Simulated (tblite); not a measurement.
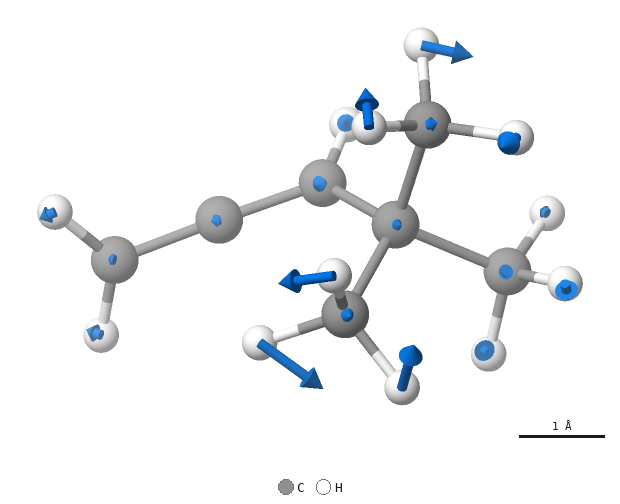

This is a relaxation of C₇H₁₂. The starting structure is drawn; blue arrows show the displacements, at their true length. The two geometries are superimposed by the best rigid fit.

The picture is a ball-and-stick view, seen at a tilt.

Computed with tblite 0.8.0, GFN2-xTB geometry optimisation, gas phase. 

What did the optimiser do to the structure, and how much energy did it gain?

Answer. The energy falls by 20.5 kcal/mol in 103 geometry steps. The atom that moves furthest after the best rigid fit is an H atom (0.95 Å). By element the largest moves are H 0.95 Å, C 0.18 Å. Some distances before and after: C–C 1.485 → 1.528 Å, C–H 1.127 → 1.088 Å, C–C 1.478 → 1.513 Å, C–C 1.320 → 1.295 Å. Among the angles between lasting bonds that change: H–C–H 128.5° → 116.3°, C–C–H 126.0° → 115.0°, C–C–C 116.0° → 125.5°. Groups turn about C–C by about 55°, C–C by about 35°. Cost: 0.93 s on 1 thread of Arm Neoverse N1, with other jobs on the host.
